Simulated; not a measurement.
# Bands, cutoff and cost in G0W0 for MgH2 (P4_2/mnm)

Wanted: a G0W0 gap for MgH2 (P4_2/mnm) that is converged in bands and cutoff, or an estimate of the limit.

Method: G0W0 on PBE, plane waves, PAW.

## 1. The structure

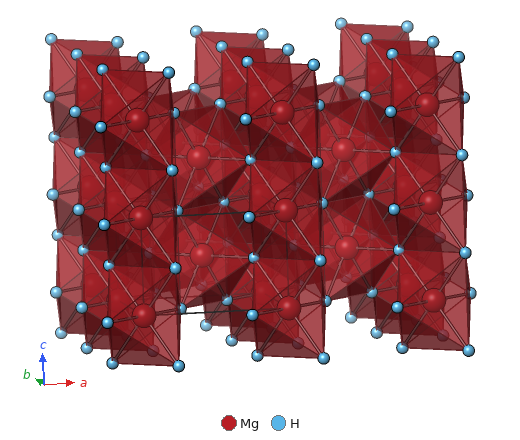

The cell as given, slightly off an axis (magnesium red, hydrogen blue). 2×2×2 cells are drawn. Some periodic images of atoms are drawn too.

The cell and positions come from the Crystallography Open Database and are kept as given unless a step says otherwise.

## 2. 161 empty bands, screening to 110 eV

G0W0 replaces the xc potential by the self-energy, built once from these orbitals. Only a window of levels is corrected, while the sums run over the empty bands that the input names. This step takes hard PAW files.

File input.yaml:

```yaml
crystal:
  lattice:
    - [4.5168, 0.0, 0.0]
    - [0.0, 4.5168, 0.0]
    - [0.0, 0.0, 3.0205]
  atoms:
    - { symbol: Mg, position: [0.0, 0.0, 0.0] }
    - { symbol: Mg, position: [0.5, 0.5, 0.5] }
    - { symbol: H, position: [0.306, 0.306, 0.0] }
    - { symbol: H, position: [0.194, 0.806, 0.5] }
    - { symbol: H, position: [0.694, 0.694, 0.0] }
    - { symbol: H, position: [0.806, 0.194, 0.5] }
kpoints:
  mp_grid: { grid: [4, 4, 6] }
hamiltonian:
  xc: pbe
  pseudopotentials: { kind: paw, source: dft }
scf:
  occupations: { method: fixed }
gw:
  n_empty_bands: 161
  ecut_chi: 110.0
  qp_bands: [v2, c2]
  qp_kpoints: band_edges
  screening: { model: contour_deformation }
```

The run is started by

```sh
> dft run input.yaml --threads 4 --pin off --max-ram 138240MiB --backend cuda --events-out ev --progress --plain --runs-dir out --devices 1 --max-vram 26GiB
```

Numbers of over 12 decimals in the logs are rounded to 6 here.

Log:

```text
GPUs: using 1 of 1 available (devices: 1).
Engine: dft, x86_64-unknown-linux-gnu
Pseudopotentials: kind: paw
Pseudopotential: Mg, paw, valence charge 10, recommended cutoff 620 eV (normal), Mg.paw
Pseudopotential: H, paw, valence charge 1, recommended cutoff 800 eV (normal), H.paw
Functional definition: PBE
  parameter kappa = 0.804
  parameter beta = 0.066725
  exchange = pbe_x(kappa = kappa, mu = beta*pi^2/3)
  correlation = pbe_c(beta = beta)
device memory: the entry about to start is reckoned to put 1.0 GiB on a device that reports 42.5 GiB free (of which the cap on the GPU budget leaves the run 26.0 GiB)
GPU FFT provider: cuFFT
GPU libraries: cuBLAS 13.8.2, cuFFT 12.4.0, cuSOLVER 12.3.4
Crystal: 6 atoms, lattice volume = 61.623 Å³
Basis set: ecut = 800 eV, 3153 PW (Γ)
Bands: 18, of which v1, the nominal top of the filled ones, is band 12 counted from 1 (11 counted from 0)
Symmetry: 16 space group operations
Space group: P42/mnm (ITA 136), of the structure as read, at distance tolerance 3.9e-5 Å
k-points: 24 of 96
Non-local potential: Mg, projectors of the file, l = 0: 2, l = 1: 3, l = 2: 1, l = 3: 1
Non-local potential: H, projectors of the file, l = 0: 2, l = 1: 1, l = 2: 1
PAW form: soft (Blöchl's): semilocal exchange-correlation on the pseudo side does not see the compensation charge
PAW one-centre angular grid: Mg, 194 points (default); XC on 64 Gauss nodes
PAW one-centre angular grid: H, 110 points (default); XC on 64 Gauss nodes
Initial density: superposition of atomic densities (chi_scale 0.1, normalization cell, long waves kept (reshape's long-wave potential 0.00 eV rms))
Initial wavefunctions: pseudopotential atomic-orbital guess
GPU buffer pool allocated for 60750 grid points (all kernels)
GPU transforms: local potential and band sums: pruned to the plane-wave sphere, on 45×45×27
Functional: x = pbe(κ = 0.804, μ = 0.219515), c = pbe(β = 0.066725)
SCF iter   1: F=—  HF=-3913.310600 eV  |F-HF|=—  |Δ(HF+E_count)|=         —  Δρ=7.92e-2  dr2=3.31e0  ethr=3.10e-3  ⟨swp⟩=3.9  Hψ=1918  notcnv=0  defer=82
preconditioner: auto → none  [insulator: Δε(μ)=4.795 eV  Ē_g=10.544 eV  n_scr=10 (ndim 8)  ℏωp=13.4 eV  f_vac=0.000  ε∞_Penn≈2.6]
SCF iter   2: F=—  HF=-3912.337599 eV  |F-HF|=—  |Δ(HF+E_count)|=   9.73e-1  Δρ=2.52e-2  dr2=3.66e-1  ethr=3.10e-3  ⟨swp⟩=2.0  Hψ=780  notcnv=0  defer=83
SCF iter   3: F=—  HF=-3912.246089 eV  |F-HF|=—  |Δ(HF+E_count)|=   9.15e-2  Δρ=2.62e-3  dr2=1.51e-3  ethr=1.52e-3  ⟨swp⟩=2.0  Hψ=532  notcnv=0  defer=92
SCF iter   4: F=—  HF=-3912.248325 eV  |F-HF|=—  |Δ(HF+E_count)|=   2.24e-3  Δρ=7.68e-4  dr2=1.32e-4  ethr=6.29e-6  ⟨swp⟩=2.6  Hψ=550  notcnv=0  defer=96
SCF iter   5: F=—  HF=-3912.248565 eV  |F-HF|=—  |Δ(HF+E_count)|=   2.40e-4  Δρ=2.27e-5  dr2=1.93e-7  ethr=5.51e-7  ⟨swp⟩=2.0  Hψ=528  notcnv=0  defer=96
SCF iter   6: F=-3912.248565 eV  HF=-3912.248565 eV  |F-HF|=6.50e-9  |Δ(HF+E_count)|=   2.51e-7  Δρ=3.09e-6  dr2=4.75e-9  ethr=4.17e-10  ⟨swp⟩=8.2  Hψ=1884  notcnv=0
SCF 1 converged in 6 iterations: F = -3912.248565 eV  dr2 = 4.75e-9
  greatest PAW one-centre occupation: 0.986 electrons in one spin orbital (limit 2), on the Mg atom at site 1 (counted from 0), in its partial waves of l = 0
device memory: the entry about to start is reckoned to put 1.0 GiB (of the 1.1 GiB reckoned in all, the device holds 0.1 GiB already) on a device that reports 42.3 GiB free (of which the cap on the GPU budget leaves the run 25.9 GiB)
NSCF: frozen V_eff on 24 k-points, pencils in batches of 32, up to order 72
the band table was solved once the SCF had ended and its energy, with any forces and stress, was formed, with the checks that follow a solve (2173 applications of the Hamiltonian). They found nothing against the state; the energy, forces and stress were not computed again (output.eigenvalues in the input reference)
device memory: the entry about to start is reckoned to put 5.4 GiB on a device that reports 42.4 GiB free (of which the cap on the GPU budget leaves the run 26.0 GiB)
NSCF: frozen V_eff on 24 k-points
G₀W₀ screening: q 1/24
[... further progress lines ...]
SCF converged after 6 iterations
Free energy (F): -3912.248565 eV
Harris-Foulkes:  -3912.248565 eV  (|F-HF|=6.50e-9)
Internal energy: -3912.248565 eV  (E = F + TS)
E sigma→0 (E₀):  -3912.248565 eV
Fermi energy:    1.710160 eV
--- Per-component energies (eV) ---
  E_band       = -753.846974
  E_kinetic    = 436.602189
  E_local      = -3279.002082  (includes V_loc(G=0)·N_el)
  E_nonlocal   = -207.493285
  E_hartree    = 1259.455552
  E_xc         = -147.879708
  E_vxc        = -191.059279  (∫ρ·V_xc dr)
  E_paw        = -554.796058  (= ΣΔE_a)
  E_vpaw       = -31.802545  (= ΣTr[D̂ρ^β])
  E_aug_tail   = -0.000129  (compensation charges beyond the density's cutoff)
  E_ewald      = -1419.135044
  E_smearing   = -0.000000  (= −TS)
  E_closure    = -0.000000  (closes the sum)
  Σ components = -3912.248565   (vs F -3912.248565, Δ=0.00e0)
--- Band table (eV; the first three rows and the last of 24) ---
  k-point 0: bands = [... 8 lower, -4.6494, 0.3387, 0.3387, 1.2693, 6.5058, 6.8519, 10.8793, 10.8793, ... 2 higher]
  k-point 1: bands = [... 8 lower, -4.2358, 0.6069, 0.6069, 1.2499, 6.9599, 6.9618, 9.9437, 11.0626, ... 2 higher]
  k-point 2: bands = [... 8 lower, -3.0398, 0.5389, 1.2633, 1.2633, 6.8705, 8.3291, 9.6111, 9.7040, ... 2 higher]
  k-point 23: bands = [... 8 lower, -0.1307, -0.1307, 0.8374, 0.8374, 5.6125, 5.6125, 5.9428, 5.9428, ... 2 higher]
--- G₀W₀: contour deformation, 6 samples at zero and on the imaginary axis and 1 off it, 96 q-points, 161 empty bands' worth ---
  eigenvalues of the whole cell's RPA ε∞ on this k-mesh (on a slab, of 1 + 4πα/V) = 3.6583, 3.6583, 3.6706; static W/v taken at q = 0 is 0.273045
  bands read: the sum over 173 bands ends inside a degenerate multiplet in 16 slots, whose members it reads at an even weight; the widest, k=0: bands 173 to 174 (counted from 1) at 1/2 each
  gw.qp_kpoints: band_edges: 17 of 24 stored k-points solved, in 1 pass; an edge of the gap read off the rows below is read off those points alone
    valence top: of the k-points left out ik 18 came nearest to being solved in a further pass, in band 12 (counted from 1, as in the quasiparticle table): it holds the edge there only if its correction is more favourable than any solved in that band by at least 0.725 eV; those differ by 0.148 eV
    conduction bottom: of the k-points left out ik 18 came nearest to being solved in a further pass, in band 13 (counted from 1, as in the quasiparticle table): it holds the edge there only if its correction is more favourable than any solved in that band by at least 0.712 eV; those differ by 0.379 eV
    ik  band        ε_KS         Σx   Σc(E_QP)       V_xc       Z   E_QP_lin       E_QP  E_QP is
     0    11      0.3387   -15.4103     2.7117   -11.2564  0.7525    -1.1434    -1.1036  root
     0    12      1.2693   -15.0620     2.1768   -11.6090  0.7649    -0.0320    -0.0069  root
     0    13      6.5058    -2.8998    -3.5457    -6.8214  0.8188     6.8832     6.8817  root
     0    14      6.8519    -5.9581    -3.6319   -10.2359  0.8023     7.5023     7.4977  root
     1    11      0.6069   -15.3562     2.6083   -11.3214  0.7559    -0.8563    -0.8196  root
     1    12      1.2499   -15.2456     2.2632   -11.6731  0.7638    -0.0864    -0.0595  root
     1    13      6.9599    -5.9215    -3.7454   -10.3683  0.8039     7.6669     7.6613  root
     1    14      6.9618    -2.8135    -3.6214    -6.8227  0.8167     7.3512     7.3495  root
     2    11      1.2633   -15.3145     2.3824   -11.5448  0.7629    -0.1547    -0.1239  root
     2    12      1.2633   -15.3145     2.3824   -11.5448  0.7629    -0.1547    -0.1239  root
     2    13      6.8705    -5.5239    -3.9054   -10.1707  0.8077     7.6183     7.6118  root
     2    14      8.3291    -2.5673    -3.8480    -6.8270  0.8084     8.7431     8.7408  root
     3    11      1.6909   -15.4035     2.2737   -11.7629  0.7662     0.2964     0.3241  root
     3    12      1.6909   -15.4035     2.2737   -11.7629  0.7662     0.2964     0.3241  root
     3    13      8.0076    -5.5865    -4.0941   -10.4355  0.7959     8.7706     8.7625  root
     3    14      8.0076    -5.5865    -4.0941   -10.4355  0.7959     8.7706     8.7625  root
     4    11      0.6056   -15.3618     2.6135   -11.3191  0.7559    -0.8604    -0.8236  root
     4    12      1.7102   -15.2734     2.2207   -11.7101  0.7672     0.3411     0.3676  root
     4    13      6.5051    -4.5827    -3.6226    -8.7626  0.8116     7.0658     7.0624  root
     4    14      8.2268    -3.9489    -3.8811    -8.3716  0.8013     8.7723     8.7684  root
     5    11      0.8433   -15.3337     2.5269   -11.3920  0.7586    -0.6059    -0.5715  root
     5    12      1.6921   -15.3254     2.2453   -11.7301  0.7668     0.3152     0.3421  root
     5    13      6.9293    -4.5293    -3.7231    -8.8361  0.8095     7.5170     7.5131  root
     5    14      8.5420    -4.1681    -3.9345    -8.6735  0.7981     9.1176     9.1130  root
[...]
19    11      0.7832   -14.8873     2.4375   -11.0659  0.7595    -0.6336    -0.6007  root
    19    12      0.7832   -14.8873     2.4375   -11.0659  0.7595    -0.6336    -0.6007  root
    19    13      5.9910    -4.8157    -3.5939    -8.9638  0.8099     6.5485     6.5452  root
    19    14      5.9910    -4.8157    -3.5939    -8.9638  0.8099     6.5485     6.5452  root
    23    11      0.8374   -15.0527     2.5097   -11.1194  0.7594    -0.6211    -0.5863  root
    23    12      0.8374   -15.0527     2.5097   -11.1194  0.7594    -0.6211    -0.5863  root
    23    13      5.6125    -5.2675    -3.6204    -9.5169  0.8117     6.2456     6.2414  root
    23    14      5.6125    -5.2675    -3.6204    -9.5169  0.8117     6.2456     6.2414  root
```

Elapsed: 19 s, on 1 × NVIDIA H100 80GB HBM3 (shared by 3 runs) with 4 threads of AMD EPYC 7R13 (Zen 3), shared host; peak memory 1.3 GiB; 27 s of CPU time.

Numbers from this step:

- bands summed: 173
- RPA ε∞ on this mesh (eigenvalues): 3.658, 3.658, 3.671
- plane waves in the screening matrix: 161
- q-points in the mesh: 96
- G0W0 gap on the mesh: 5.874 eV
- k of the valence top: 0, 0.25, 0
- k of the conduction bottom: -0.5, -0.5, -0.5
- starting gap on the mesh: 3.902 eV
- Z at the valence top: 0.7672
- Z at the conduction bottom: 0.8117
- least direct G0W0 gap on the computed points: 6.669 eV

The gap on the mesh goes from 3.90 eV to 5.87 eV, a correction of +1.97 eV. Between the two edge states, bare exchange in place of the xc potential would open the gap by 7.81 eV, and correlation takes back 5.84 eV.

## 3. 366 empty bands, screening to 190 eV

Bands and screening cutoff are moved together, since each hides the error of the other.

input.yaml, as its differences from that of step 2:

```diff
@@ -20,4 +20,4 @@
 gw:
-  n_empty_bands: 161
-  ecut_chi: 110.0
+  n_empty_bands: 366
+  ecut_chi: 190.0
   qp_bands: [v2, c2]
```

Log:

```text
GPUs: using 1 of 1 available (devices: 1).
[...]
GPU FFT provider: cuFFT
GPU libraries: cuBLAS 13.8.2, cuFFT 12.4.0, cuSOLVER 12.3.4
Crystal: 6 atoms, lattice volume = 61.623 Å³
Basis set: ecut = 800 eV, 3153 PW (Γ)
Bands: 18, of which v1, the nominal top of the filled ones, is band 12 counted from 1 (11 counted from 0)
Symmetry: 16 space group operations
[...]
k-points: 24 of 96
[...]
GPU buffer pool allocated for 60750 grid points (all kernels)
[...]
SCF iter   1: F=—  HF=-3913.310600 eV  |F-HF|=—  |Δ(HF+E_count)|=         —  Δρ=7.92e-2  dr2=3.31e0  ethr=3.10e-3  ⟨swp⟩=3.9  Hψ=1918  notcnv=0  defer=82
[...]
SCF iter   6: F=-3912.248565 eV  HF=-3912.248565 eV  |F-HF|=6.50e-9  |Δ(HF+E_count)|=   2.51e-7  Δρ=3.09e-6  dr2=4.75e-9  ethr=4.17e-10  ⟨swp⟩=8.2  Hψ=1884  notcnv=0
SCF 1 converged in 6 iterations: F = -3912.248565 eV  dr2 = 4.75e-9
[...]
NSCF: frozen V_eff on 24 k-points, pencils in batches of 32, up to order 72
[...]
NSCF: frozen V_eff on 24 k-points
G₀W₀ screening: q 1/24
[... further progress lines ...]
SCF converged after 6 iterations
Free energy (F): -3912.248565 eV
[...]
Internal energy: -3912.248565 eV  (E = F + TS)
E sigma→0 (E₀):  -3912.248565 eV
Fermi energy:    1.710160 eV
[...]
--- Band table (eV; the first three rows and the last of 24) ---
  k-point 0: bands = [... 8 lower, -4.6494, 0.3387, 0.3387, 1.2693, 6.5058, 6.8519, 10.8793, 10.8793, ... 2 higher]
  k-point 1: bands = [... 8 lower, -4.2358, 0.6069, 0.6069, 1.2499, 6.9599, 6.9618, 9.9437, 11.0626, ... 2 higher]
  k-point 2: bands = [... 8 lower, -3.0398, 0.5389, 1.2633, 1.2633, 6.8705, 8.3291, 9.6111, 9.7040, ... 2 higher]
  k-point 23: bands = [... 8 lower, -0.1307, -0.1307, 0.8374, 0.8374, 5.6125, 5.6125, 5.9428, 5.9428, ... 2 higher]
[...]
0    11      0.3387   -15.4103     2.6106   -11.2564  0.7515    -1.2509    -1.2047  root
     0    12      1.2693   -15.0620     2.0507   -11.6090  0.7639    -0.1638    -0.1330  root
     0    13      6.5058    -2.8998    -3.5748    -6.8214  0.8189     6.8539     6.8526  root
     0    14      6.8519    -5.9581    -3.7134   -10.2359  0.8018     7.4196     7.4161  root
     1    11      0.6069   -15.3562     2.5014   -11.3214  0.7548    -0.9696    -0.9266  root
     1    12      1.2499   -15.2456     2.1373   -11.6731  0.7627    -0.2183    -0.1855  root
     1    13      6.9599    -5.9215    -3.8164   -10.3683  0.8035     7.5947     7.5903  root
     1    14      6.9618    -2.8135    -3.6509    -6.8227  0.8168     7.3215     7.3200  root
[...]
23    11      0.8374   -15.0527     2.3931   -11.1194  0.7583    -0.7442    -0.7029  root
    23    12      0.8374   -15.0527     2.3931   -11.1194  0.7583    -0.7442    -0.7029  root
    23    13      5.6125    -5.2675    -3.6603    -9.5169  0.8116     6.2051     6.2015  root
    23    14      5.6125    -5.2675    -3.6603    -9.5169  0.8116     6.2051     6.2015  root
```

It took 31 s on 1 × NVIDIA H100 80GB HBM3 (shared by 3 runs) with 4 threads; peak memory 2 GiB; 56 s of CPU time.

Numbers from this step:

* bands summed: 378
* RPA ε∞ on this mesh (eigenvalues): 3.659, 3.659, 3.672
* plane waves in the screening matrix: 359
* q-points in the mesh: 96
* G0W0 gap on the mesh: 5.970 eV
* k of the valence top: 0, 0.25, 0
* k of the conduction bottom: -0.5, -0.5, -0.5
* starting gap on the mesh: 3.902 eV
* Z at the valence top: 0.7660
* Z at the conduction bottom: 0.8116
* least direct G0W0 gap on the computed points: 6.753 eV

Against the run with 4×4×6 mesh, 161 empty bands, screening to 110 eV, hard PAW files, the gap moves by +0.10 eV.

## 4. 620 empty bands, screening to 270 eV

input.yaml, as its differences from that of step 3:

```diff
@@ -20,4 +20,4 @@
 gw:
-  n_empty_bands: 366
-  ecut_chi: 190.0
+  n_empty_bands: 620
+  ecut_chi: 270.0
   qp_bands: [v2, c2]
```

Log:

```text
GPUs: using 1 of 1 available (devices: 1).
[...]
GPU FFT provider: cuFFT
GPU libraries: cuBLAS 13.8.2, cuFFT 12.4.0, cuSOLVER 12.3.4
Crystal: 6 atoms, lattice volume = 61.623 Å³
Basis set: ecut = 800 eV, 3153 PW (Γ)
Bands: 18, of which v1, the nominal top of the filled ones, is band 12 counted from 1 (11 counted from 0)
Symmetry: 16 space group operations
[...]
k-points: 24 of 96
[...]
1    14      6.9618    -2.8135    -3.6596    -6.8227  0.8168     7.3126     7.3113  root
[...]
23    11      0.8374   -15.0527     2.3528   -11.1194  0.7581    -0.7868    -0.7432  root
    23    12      0.8374   -15.0527     2.3528   -11.1194  0.7581    -0.7868    -0.7432  root
    23    13      5.6125    -5.2675    -3.6677    -9.5169  0.8114     6.1976     6.1941  root
    23    14      5.6125    -5.2675    -3.6677    -9.5169  0.8114     6.1976     6.1941  root
[key lines of the parts left out:]
SCF converged after 6 iterations
Free energy (F): -3912.248565 eV
Fermi energy:    1.710160 eV
```

Wall time 42 s (1 × NVIDIA H100 80GB HBM3 (shared by 3 runs) with 4 threads); peak memory 3.2 GiB.

This step gave:

* bands summed: 632
* RPA ε∞ on this mesh (eigenvalues): 3.659, 3.659, 3.672
* plane waves in the screening matrix: 609
* G0W0 gap on the mesh: 6.009 eV
* k of the valence top: 0, 0.25, 0
* k of the conduction bottom: -0.5, -0.5, -0.5
* starting gap on the mesh: 3.902 eV
* least direct G0W0 gap on the computed points: 6.788 eV

Against the run with 4×4×6 mesh, 366 empty bands, screening to 190 eV, hard PAW files, the gap moves by +0.04 eV.

(Part 1 of 2 ends here.)

[Paths, hosts, dates, memory and timing lines, banners, echoed tables and standing remarks are left out of the program output.]

[Logs are printed without paths, hosts, clocks, repeated set-up lines and the standing remarks that a program may print on its own settings, such as how far it seeks lower states.]

[Runs of the session that timed out or met a known fault of the program may be left out.]

[Cells called generated may have been cut or substituted from an entry of the Crystallography Open Database or the Materials Project.]

[Hosts, paths, dates, database ids (printed as entryN), source tags and the programs' standing remarks are cut or masked in the printed files.]
